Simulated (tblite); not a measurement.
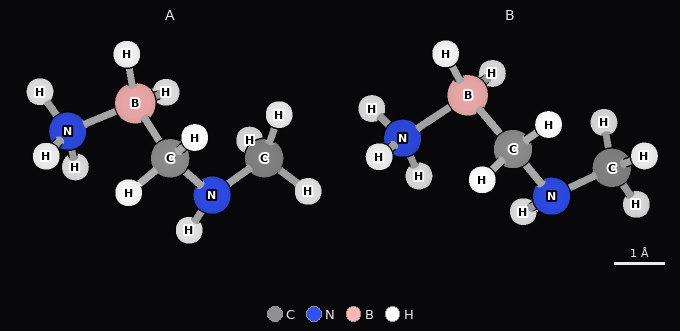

Two geometries of C$_{2}$H$_{11}$BN$_{2}$, drawn at one scale. One is the start of a relaxation, the other its converged end. A ball-and-stick model, seen from a free direction.

Level of theory: GFN2-xTB geometry optimisation, gas phase in tblite. 

Question: Which geometry has the lower energy?

Answer: Structure B is the relaxed one. The energy falls by 19.3 kcal/mol in 84 geometry steps. The atom that moves furthest after the best rigid fit is an H atom (1.03 Å). By element the largest moves are H 1.03 Å, C 0.26 Å, B 0.22 Å, N 0.19 Å. Some distances before and after: B–N 1.545 → 1.661 Å, C–N 1.418 → 1.476 Å, B–C 1.587 → 1.629 Å, H–N 1.049 → 1.015 Å. Bond angles that change, for instance: N–C–B 107.2° → 117.3°, N–C–H 114.9° → 106.0°, C–N–H 115.1° → 108.2°. Among other motions, groups turn about C–N by about 30°, B–C by about 25°. The run took 0.54 s on 1 thread of Arm Neoverse N1, on a shared host.
